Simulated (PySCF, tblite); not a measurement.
# H7O4−, an ion with solvent molecules as drawn: NMR shifts, interaction energy, spin-spin couplings and core binding energies, part 2 of 4

tblite 0.8.0 and PySCF 2.14.0. Atoms count from 0, parts from 1.

## (5) Counterpoise and decomposition: wB97M-D3(BJ)/def2-TZVPD

The job: settings as JSON, then the geometry in Å.

```
{"job": {"kind": "inter", "xc": "wB97M-D3(BJ)", "basis": "def2-TZVPD", "pairs": true}, "charge": -1, "multiplicity": 1, "parts": [{"atoms": "0-1", "charge": -1, "multiplicity": 1}, {"atoms": "2-4", "charge": 0, "multiplicity": 1}, {"atoms": "5-7", "charge": 0, "multiplicity": 1}, {"atoms": "8-10", "charge": 0, "multiplicity": 1}]}
O      0.055512    -0.328532    -0.271415
H     -0.220265    -0.014722    -1.134873
O      1.853527    -2.050573    -0.999004
H      1.675121    -2.933094    -0.666631
H      0.751151    -1.031538    -0.506818
O      3.938373    -0.993847     0.136055
H      3.501993    -0.259831     0.574170
H      3.163632    -1.456777    -0.328889
O      1.765513    -1.942864    -3.587595
H      1.769685    -2.025070    -2.572145
H      2.569057    -1.449068    -3.762755
```

Level: wB97M-D3(BJ)/def2-TZVPD interaction energy, counterpoise and uncorrected, gas phase.

Output:

```text
part 1, own basis, geometry of the cluster
coarse grid: 7656 points
cycle   1  E = -75.6339765684  dE = -7.170e-02  |g| = 9.817e-01  |ddm| = 7.540e-01
cycle   2  E = -74.8868168425  dE =  7.472e-01  |g| = 2.067e+00  |ddm| = 1.811e+00
cycle   3  E = -75.8462952578  dE = -9.595e-01  |g| = 7.904e-02  |ddm| = 1.412e+00
cycle   4  E = -75.8480827621  dE = -1.788e-03  |g| = 2.287e-02  |ddm| = 7.853e-02
cycle   5  E = -75.8481601497  dE = -7.739e-05  |g| = 8.118e-03  |ddm| = 2.977e-02
cycle   6  E = -75.8481726331  dE = -1.248e-05  |g| = 1.321e-03  |ddm| = 1.164e-02
cycle   7  E = -75.8481731138  dE = -4.807e-07  |g| = 1.672e-04  |ddm| = 2.804e-03
final grid: 16584 points
cycle   8  E = -75.8481558154  dE = -1.722e-08  |g| = 1.765e-04  |ddm| = 4.911e-04
cycle   9  E = -75.8481558126  dE =  2.771e-09  |g| = 2.596e-04  |ddm| = 2.664e-04
cycle  10  E = -75.8481558241  dE = -1.156e-08  |g| = 1.770e-05  |ddm| = 1.091e-04
cycle  11  E = -75.8481558246  dE = -4.841e-10  |g| = 2.525e-06  |ddm| = 1.089e-04
converged SCF energy = -75.8481558246

part 2, own basis, geometry of the cluster
coarse grid: 10128 points
cycle   1  E = -76.2219891225  dE = -1.975e-01  |g| = 7.280e-01  |ddm| = 8.533e-01
cycle   2  E = -76.0561333240  dE =  1.659e-01  |g| = 1.218e+00  |ddm| = 8.393e-01
cycle   3  E = -76.3522948114  dE = -2.962e-01  |g| = 4.166e-02  |ddm| = 4.792e-01
cycle   4  E = -76.3528249748  dE = -5.302e-04  |g| = 2.324e-02  |ddm| = 3.498e-02
cycle   5  E = -76.3529641072  dE = -1.391e-04  |g| = 4.336e-03  |ddm| = 1.402e-02
cycle   6  E = -76.3529741675  dE = -1.006e-05  |g| = 7.647e-04  |ddm| = 5.305e-03
cycle   7  E = -76.3529748332  dE = -6.658e-07  |g| = 2.283e-04  |ddm| = 1.634e-03
final grid: 21952 points
cycle   8  E = -76.3529739427  dE = -4.602e-08  |g| = 1.985e-04  |ddm| = 3.967e-04
cycle   9  E = -76.3529739468  dE = -4.194e-09  |g| = 2.718e-04  |ddm| = 2.334e-04
cycle  10  E = -76.3529739605  dE = -1.362e-08  |g| = 3.635e-05  |ddm| = 1.026e-04
cycle  11  E = -76.3529739627  dE = -2.231e-09  |g| = 7.453e-06  |ddm| = 1.030e-04
cycle  12  E = -76.3529739627  dE = -2.937e-11  |g| = 8.660e-07  |ddm| = 1.057e-05
converged SCF energy = -76.3529739627

part 3, own basis, geometry of the cluster
coarse grid: 10128 points
cycle   1  E = -76.4075654481  dE = -1.097e-01  |g| = 5.878e-01  |ddm| = 8.876e-01
cycle   2  E = -76.4008910409  dE =  6.674e-03  |g| = 6.660e-01  |ddm| = 5.138e-01
cycle   3  E = -76.4734109045  dE = -7.252e-02  |g| = 2.835e-02  |ddm| = 2.465e-01
cycle   4  E = -76.4735429854  dE = -1.321e-04  |g| = 5.761e-03  |ddm| = 1.569e-02
cycle   5  E = -76.4735521797  dE = -9.194e-06  |g| = 8.305e-04  |ddm| = 5.744e-03
final grid: 21952 points
cycle   6  E = -76.4735347059  dE = -1.977e-07  |g| = 6.053e-04  |ddm| = 1.315e-03
cycle   7  E = -76.4735347080  dE = -2.079e-09  |g| = 6.854e-04  |ddm| = 6.485e-04
cycle   8  E = -76.4735347805  dE = -7.249e-08  |g| = 3.183e-05  |ddm| = 2.381e-04
cycle   9  E = -76.4735347813  dE = -7.803e-10  |g| = 4.273e-06  |ddm| = 1.015e-04
converged SCF energy = -76.4735347813

part 4, own basis, geometry of the cluster
coarse grid: 10128 points
cycle   1  E = -76.4072766994  dE = -1.122e-01  |g| = 5.877e-01  |ddm| = 8.871e-01
cycle   2  E = -76.4004064380  dE =  6.870e-03  |g| = 6.667e-01  |ddm| = 5.141e-01
cycle   3  E = -76.4731213423  dE = -7.271e-02  |g| = 2.828e-02  |ddm| = 2.467e-01
cycle   4  E = -76.4732532122  dE = -1.319e-04  |g| = 5.775e-03  |ddm| = 1.574e-02
cycle   5  E = -76.4732624436  dE = -9.231e-06  |g| = 8.352e-04  |ddm| = 5.767e-03
final grid: 21952 points
cycle   6  E = -76.4732609889  dE = -1.996e-07  |g| = 6.186e-04  |ddm| = 1.329e-03
cycle   7  E = -76.4732609903  dE = -1.454e-09  |g| = 7.018e-04  |ddm| = 6.604e-04
cycle   8  E = -76.4732610663  dE = -7.601e-08  |g| = 3.216e-05  |ddm| = 2.434e-04
cycle   9  E = -76.4732610671  dE = -7.865e-10  |g| = 4.126e-06  |ddm| = 1.018e-04
converged SCF energy = -76.4732610671

part 1, own basis, relaxed alone
coarse grid: 7656 points
cycle   1  E = -75.6337763778  dE = -7.514e-02  |g| = 9.817e-01  |ddm| = 7.525e-01
cycle   2  E = -74.8827532112  dE =  7.510e-01  |g| = 2.070e+00  |ddm| = 1.808e+00
cycle   3  E = -75.8463212166  dE = -9.636e-01  |g| = 7.895e-02  |ddm| = 1.410e+00
cycle   4  E = -75.8481033104  dE = -1.782e-03  |g| = 2.287e-02  |ddm| = 7.886e-02
cycle   5  E = -75.8481803503  dE = -7.704e-05  |g| = 8.108e-03  |ddm| = 2.977e-02
cycle   6  E = -75.8481927546  dE = -1.240e-05  |g| = 1.314e-03  |ddm| = 1.159e-02
cycle   7  E = -75.8481932196  dE = -4.650e-07  |g| = 1.656e-04  |ddm| = 2.753e-03
final grid: 16584 points
cycle   8  E = -75.8481827525  dE = -1.461e-08  |g| = 1.857e-04  |ddm| = 4.883e-04
cycle   9  E = -75.8481827485  dE =  4.006e-09  |g| = 2.751e-04  |ddm| = 2.687e-04
cycle  10  E = -75.8481827615  dE = -1.296e-08  |g| = 1.658e-05  |ddm| = 1.147e-04
cycle  11  E = -75.8481827619  dE = -4.261e-10  |g| = 2.327e-06  |ddm| = 1.055e-04
converged SCF energy = -75.8481827619

part 2, own basis, relaxed alone
coarse grid: 10128 points
cycle   1  E = -76.4117500293  dE = -7.453e-02  |g| = 5.872e-01  |ddm| = 8.994e-01
cycle   2  E = -76.4087429514  dE =  3.007e-03  |g| = 6.461e-01  |ddm| = 5.038e-01
cycle   3  E = -76.4759336008  dE = -6.719e-02  |g| = 2.731e-02  |ddm| = 2.374e-01
cycle   4  E = -76.4760588037  dE = -1.252e-04  |g| = 5.497e-03  |ddm| = 1.609e-02
cycle   5  E = -76.4760674805  dE = -8.677e-06  |g| = 8.214e-04  |ddm| = 5.831e-03
final grid: 21952 points
cycle   6  E = -76.4760630207  dE = -1.975e-07  |g| = 5.843e-04  |ddm| = 1.373e-03
cycle   7  E = -76.4760630276  dE = -6.842e-09  |g| = 6.466e-04  |ddm| = 6.469e-04
cycle   8  E = -76.4760630912  dE = -6.363e-08  |g| = 3.199e-05  |ddm| = 2.236e-04
cycle   9  E = -76.4760630920  dE = -8.226e-10  |g| = 4.134e-06  |ddm| = 1.105e-04
converged SCF energy = -76.4760630920

part 3, own basis, relaxed alone: E = -76.4760630920 (as before)

part 4, own basis, relaxed alone: E = -76.4760630920 (as before)

cluster
final grid: 82440 points
cycle   1  E = -305.3545586385  dE = -2.984e-01  |g| = 2.154e-01  |ddm| = 1.007e+00
cycle   2  E = -305.3748017347  dE = -2.024e-02  |g| = 1.373e-01  |ddm| = 3.674e-01
cycle   3  E = -305.3782887465  dE = -3.487e-03  |g| = 6.737e-02  |ddm| = 1.211e-01
cycle   4  E = -305.3795742189  dE = -1.285e-03  |g| = 1.682e-02  |ddm| = 9.566e-02
cycle   5  E = -305.3796517462  dE = -7.753e-05  |g| = 7.448e-03  |ddm| = 2.579e-02
cycle   6  E = -305.3796639886  dE = -1.224e-05  |g| = 1.648e-03  |ddm| = 8.586e-03
cycle   7  E = -305.3796655951  dE = -1.606e-06  |g| = 3.531e-04  |ddm| = 5.995e-03
cycle   8  E = -305.3796657006  dE = -1.056e-07  |g| = 2.017e-04  |ddm| = 1.754e-03
cycle   9  E = -305.3796657185  dE = -1.790e-08  |g| = 7.259e-05  |ddm| = 7.138e-04
cycle  10  E = -305.3796657213  dE = -2.741e-09  |g| = 1.787e-05  |ddm| = 2.914e-04
cycle  11  E = -305.3796657217  dE = -3.864e-10  |g| = 3.618e-06  |ddm| = 1.566e-04
converged SCF energy = -305.3796657217

part 1 in the basis of the cluster
final grid: 82440 points
cycle   1  E = -75.8483861327  dE = -2.281e-04  |g| = 4.040e-03  |ddm| = 3.708e-01
cycle   2  E = -75.8484081982  dE = -2.207e-05  |g| = 2.504e-03  |ddm| = 9.759e-02
cycle   3  E = -75.8484113070  dE = -3.109e-06  |g| = 2.085e-03  |ddm| = 2.583e-02
cycle   4  E = -75.8484132715  dE = -1.964e-06  |g| = 1.807e-04  |ddm| = 2.197e-02
cycle   5  E = -75.8484133811  dE = -1.096e-07  |g| = 4.704e-05  |ddm| = 5.160e-03
cycle   6  E = -75.8484133878  dE = -6.663e-09  |g| = 1.475e-05  |ddm| = 1.036e-03
cycle   7  E = -75.8484133884  dE = -5.966e-10  |g| = 5.063e-06  |ddm| = 2.266e-04
converged SCF energy = -75.8484133884

part 2 in the basis of the cluster
final grid: 82440 points
cycle   1  E = -76.3533202593  dE = -3.637e-04  |g| = 4.293e-03  |ddm| = 3.328e-01
cycle   2  E = -76.3533277762  dE = -7.517e-06  |g| = 1.014e-03  |ddm| = 4.319e-02
cycle   3  E = -76.3533278891  dE = -1.129e-07  |g| = 1.226e-03  |ddm| = 7.848e-03
cycle   4  E = -76.3533281604  dE = -2.713e-07  |g| = 5.085e-05  |ddm| = 7.050e-04
cycle   5  E = -76.3533281618  dE = -1.380e-09  |g| = 1.159e-05  |ddm| = 3.717e-04
cycle   6  E = -76.3533281619  dE = -5.485e-11  |g| = 2.440e-06  |ddm| = 4.163e-05
converged SCF energy = -76.3533281619

part 3 in the basis of the cluster
final grid: 82440 points
cycle   1  E = -76.4736088446  dE = -7.878e-05  |g| = 1.560e-03  |ddm| = 2.083e-01
cycle   2  E = -76.4736100849  dE = -1.240e-06  |g| = 2.599e-04  |ddm| = 2.981e-02
cycle   3  E = -76.4736101301  dE = -4.523e-08  |g| = 2.310e-05  |ddm| = 5.735e-03
cycle   4  E = -76.4736101304  dE = -3.116e-10  |g| = 1.105e-05  |ddm| = 2.638e-04
converged SCF energy = -76.4736101304

part 4 in the basis of the cluster
final grid: 82440 points
cycle   1  E = -76.4733376061  dE = -8.065e-05  |g| = 1.559e-03  |ddm| = 2.340e-01
cycle   2  E = -76.4733388468  dE = -1.241e-06  |g| = 2.577e-04  |ddm| = 3.366e-02
cycle   3  E = -76.4733388914  dE = -4.463e-08  |g| = 2.155e-05  |ddm| = 6.400e-03
cycle   4  E = -76.4733388917  dE = -3.087e-10  |g| = 5.048e-06  |ddm| = 2.867e-04
converged SCF energy = -76.4733388917

parts 1 and 2 in the basis of the cluster
final grid: 82440 points
cycle   1  E = -152.3459169472  dE = -2.355e-01  |g| = 1.815e-01  |ddm| = 8.884e-01
cycle   2  E = -152.3618121872  dE = -1.590e-02  |g| = 9.570e-02  |ddm| = 3.311e-01
cycle   3  E = -152.3638515859  dE = -2.039e-03  |g| = 6.706e-02  |ddm| = 1.349e-01
cycle   4  E = -152.3649340480  dE = -1.082e-03  |g| = 1.499e-02  |ddm| = 8.568e-02
cycle   5  E = -152.3650221584  dE = -8.811e-05  |g| = 6.353e-03  |ddm| = 3.357e-02
cycle   6  E = -152.3650330687  dE = -1.091e-05  |g| = 1.984e-03  |ddm| = 1.081e-02
cycle   7  E = -152.3650355976  dE = -2.529e-06  |g| = 3.787e-04  |ddm| = 9.522e-03
cycle   8  E = -152.3650358379  dE = -2.403e-07  |g| = 1.173e-04  |ddm| = 3.739e-03
cycle   9  E = -152.3650358675  dE = -2.953e-08  |g| = 2.993e-05  |ddm| = 1.599e-03
cycle  10  E = -152.3650358694  dE = -1.872e-09  |g| = 9.469e-06  |ddm| = 5.007e-04
cycle  11  E = -152.3650358695  dE = -1.560e-10  |g| = 2.388e-06  |ddm| = 1.719e-04
converged SCF energy = -152.3650358695

parts 1 and 3 in the basis of the cluster
final grid: 82440 points
cycle   1  E = -152.3382031437  dE = -2.476e-03  |g| = 2.945e-02  |ddm| = 4.260e-01
cycle   2  E = -152.3383856645  dE = -1.825e-04  |g| = 2.793e-02  |ddm| = 8.920e-02
cycle   3  E = -152.3385214263  dE = -1.358e-04  |g| = 5.179e-03  |ddm| = 2.042e-02
cycle   4  E = -152.3385396174  dE = -1.819e-05  |g| = 2.891e-03  |ddm| = 1.880e-02
cycle   5  E = -152.3385442682  dE = -4.651e-06  |g| = 1.809e-03  |ddm| = 1.065e-02
cycle   6  E = -152.3385459366  dE = -1.668e-06  |g| = 3.331e-04  |ddm| = 6.846e-03
cycle   7  E = -152.3385462502  dE = -3.137e-07  |g| = 8.066e-05  |ddm| = 5.557e-03
cycle   8  E = -152.3385462683  dE = -1.805e-08  |g| = 2.018e-05  |ddm| = 1.534e-03
cycle   9  E = -152.3385462691  dE = -8.129e-10  |g| = 5.753e-06  |ddm| = 3.174e-04
converged SCF energy = -152.3385462691

parts 1 and 4 in the basis of the cluster
final grid: 82440 points
cycle   1  E = -152.3305424241  dE = -2.209e-03  |g| = 2.077e-02  |ddm| = 4.360e-01
cycle   2  E = -152.3307406019  dE = -1.982e-04  |g| = 1.406e-02  |ddm| = 8.943e-02
cycle   3  E = -152.3307884854  dE = -4.788e-05  |g| = 6.930e-03  |ddm| = 2.525e-02
cycle   4  E = -152.3308089511  dE = -2.047e-05  |g| = 2.406e-03  |ddm| = 1.677e-02
cycle   5  E = -152.3308154510  dE = -6.500e-06  |g| = 1.661e-03  |ddm| = 1.558e-02
cycle   6  E = -152.3308169432  dE = -1.492e-06  |g| = 3.895e-04  |ddm| = 6.508e-03
cycle   7  E = -152.3308173262  dE = -3.830e-07  |g| = 9.149e-05  |ddm| = 6.210e-03
cycle   8  E = -152.3308173491  dE = -2.285e-08  |g| = 2.789e-05  |ddm| = 1.813e-03
cycle   9  E = -152.3308173507  dE = -1.663e-09  |g| = 6.163e-06  |ddm| = 5.640e-04
cycle  10  E = -152.3308173508  dE = -6.636e-11  |g| = 1.933e-06  |ddm| = 8.516e-05
converged SCF energy = -152.3308173508

parts 2 and 3 in the basis of the cluster
final grid: 82440 points
cycle   1  E = -152.8286417757  dE = -1.587e-02  |g| = 4.687e-02  |ddm| = 4.346e-01
cycle   2  E = -152.8295333119  dE = -8.915e-04  |g| = 2.861e-02  |ddm| = 8.406e-02
cycle   3  E = -152.8296765261  dE = -1.432e-04  |g| = 1.539e-02  |ddm| = 2.407e-02
cycle   4  E = -152.8297329373  dE = -5.641e-05  |g| = 4.291e-03  |ddm| = 1.593e-02
cycle   5  E = -152.8297365298  dE = -3.592e-06  |g| = 1.805e-03  |ddm| = 4.058e-03
cycle   6  E = -152.8297373454  dE = -8.156e-07  |g| = 3.355e-04  |ddm| = 1.546e-03
cycle   7  E = -152.8297374683  dE = -1.229e-07  |g| = 1.136e-04  |ddm| = 9.609e-04
cycle   8  E = -152.8297374968  dE = -2.853e-08  |g| = 4.865e-05  |ddm| = 4.064e-04
cycle   9  E = -152.8297375026  dE = -5.742e-09  |g| = 1.384e-05  |ddm| = 2.070e-04
cycle  10  E = -152.8297375030  dE = -4.356e-10  |g| = 4.153e-06  |ddm| = 6.211e-05
converged SCF energy = -152.8297375030

parts 2 and 4 in the basis of the cluster
final grid: 82440 points
cycle   1  E = -152.8306497979  dE = -1.675e-02  |g| = 4.561e-02  |ddm| = 4.338e-01
cycle   2  E = -152.8316330479  dE = -9.833e-04  |g| = 2.072e-02  |ddm| = 8.682e-02
cycle   3  E = -152.8317323985  dE = -9.935e-05  |g| = 1.549e-02  |ddm| = 2.316e-02
cycle   4  E = -152.8317821048  dE = -4.971e-05  |g| = 2.594e-03  |ddm| = 1.388e-02
cycle   5  E = -152.8317841515  dE = -2.047e-06  |g| = 1.700e-03  |ddm| = 3.447e-03
cycle   6  E = -152.8317848280  dE = -6.765e-07  |g| = 4.013e-04  |ddm| = 1.212e-03
cycle   7  E = -152.8317849876  dE = -1.595e-07  |g| = 1.276e-04  |ddm| = 9.583e-04
cycle   8  E = -152.8317850212  dE = -3.358e-08  |g| = 5.370e-05  |ddm| = 4.330e-04
cycle   9  E = -152.8317850277  dE = -6.574e-09  |g| = 1.593e-05  |ddm| = 2.215e-04
cycle  10  E = -152.8317850283  dE = -5.675e-10  |g| = 5.186e-06  |ddm| = 6.422e-05
converged SCF energy = -152.8317850283

parts 3 and 4 in the basis of the cluster
final grid: 82440 points
cycle   1  E = -152.9454458109  dE = -3.266e-04  |g| = 7.601e-03  |ddm| = 3.172e-01
cycle   2  E = -152.9454568328  dE = -1.102e-05  |g| = 6.193e-03  |ddm| = 4.413e-02
cycle   3  E = -152.9454630358  dE = -6.203e-06  |g| = 1.363e-03  |ddm| = 5.469e-03
cycle   4  E = -152.9454635365  dE = -5.008e-07  |g| = 2.639e-04  |ddm| = 4.083e-03
cycle   5  E = -152.9454635750  dE = -3.849e-08  |g| = 4.749e-05  |ddm| = 1.011e-03
cycle   6  E = -152.9454635779  dE = -2.837e-09  |g| = 1.126e-05  |ddm| = 2.116e-04
cycle   7  E = -152.9454635780  dE = -1.224e-10  |g| = 5.208e-06  |ddm| = 3.537e-05
converged SCF energy = -152.9454635780

Interaction energy (kcal/mol)
  counterpoise     -147.593
  uncorrected      -148.088
  dispersion part    -2.654
  deformation        80.436
  binding           -67.157

Decomposition of the uncorrected value (kcal/mol)
  electrostatic    -137.199
  Pauli             194.756
  orbital          -202.991
  dispersion         -2.654

Charge of each part in the cluster: -0.621 -0.180 -0.095 -0.103

Pairs (kcal/mol): 1-2 -102.968, 1-3 -10.533, 1-4 -5.857, 2-3 -2.688, 2-4 -4.083, 3-4 0.726
  two-body sum -125.404, many-body rest -22.189
```

Run time: 78 s. Hardware: 1 thread of AMD EPYC 9R45, shared host; peak memory 0.81 GiB.

Contacts at this geometry (a selection, picked against the atoms' radii; other short pairs can be missing):

```
  atoms  distance (Å)  kind (by distance and angle)  angle (°)
O0···H4          1.02              bonding distance          –
H9···O2          1.58                 hydrogen bond        175
H7···O2          1.59                 hydrogen bond        174
```

The decomposition goes in steps from the parts' own densities: electrostatics between them unchanged, then the rise on making their orbitals orthogonal (called Pauli here; it holds the exchange-correlation between the parts too, so it can be small or negative at long range), then orbital relaxation, then the dispersion term. Charges of the parts share the cluster's density out in proportion to the parts' own densities.

The SCF energies in the log hold no dispersion term; the tabulated energies do.

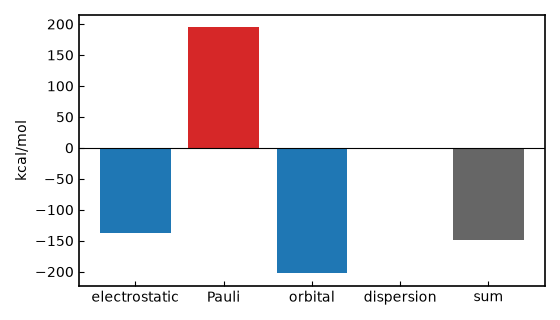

The terms of the uncorrected interaction energy.

The parts:

```
part  SMILES  deformation (kcal/mol)  HOMO alone (eV)  charge in the cluster (e)
   1   [OH-]                    0.02            -1.79                     -0.621
   2       O                   77.07           -11.72                     -0.180
   3       O                    1.59           -11.72                     -0.095
   4       O                    1.76           -11.72                     -0.103
```

At this geometry H4 has moved to O0 of another part (1.02 Å), so this energy is mostly that of cutting a chemical bond between strained fragments, not an intermolecular interaction.

[end of part 2 of 4]
